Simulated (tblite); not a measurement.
# C4H11ClSi: the cost of one run

Computed with tblite 0.8.0 and PySCF 2.14.0, with density-fitted response routines of our own, on a single molecule, in the gas phase or a continuum. Atoms count from 0, in the outputs and in this text.

### Step 1. The molecule as given

17 atoms, charge 0, multiplicity 1; geometry from: force field or distance geometry start.

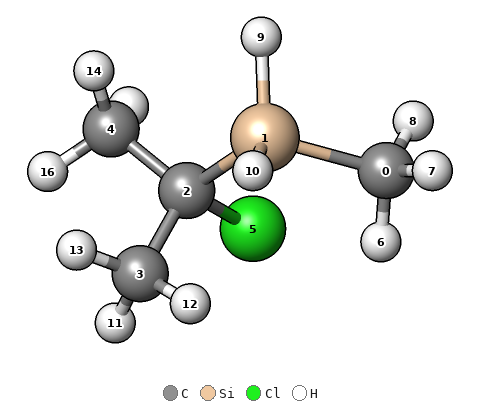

The starting geometry (carbon grey, silicon light orange, chlorine green, hydrogen white), atoms numbered; sticks join atoms by distance.

### Step 2. Relaxing the molecule with GFN2-xTB

Job settings and geometry (Å):

```
{"job": {"kind": "relax", "xc": "GFN2-xTB", "basis": "xTB"}, "charge": 0, "multiplicity": 1}
C      2.404800    -0.467200    -0.086100
Si     0.785000    -0.327800     0.869100
C     -0.497300     0.311000    -0.256900
C     -1.413200    -0.824300    -0.697000
C     -1.384100     1.379700     0.325200
Cl     0.318200     0.975200    -1.700500
H      2.105400    -0.774600    -1.104500
H      3.065100    -1.252600     0.329700
H      2.938200     0.485100    -0.029700
H      1.045300     0.494400     2.053400
H      0.517700    -1.700500     1.367400
H     -1.924200    -0.592600    -1.655700
H     -0.789600    -1.727500    -0.743700
H     -2.241200    -0.925500     0.048000
H     -1.445500     1.400600     1.413400
H     -1.072800     2.360600    -0.091800
H     -2.418800     1.198100    -0.050200
```

The run is started by

```
$ OMP_NUM_THREADS=1 python probes_run.py task.json out
```

This one command runs all jobs of the session in turn.

Q: Estimate the wall time and peak memory of this first job on 1 thread of Arm Neoverse N1, shared host.

About 1.5 s, with a peak of 0.18 GiB.
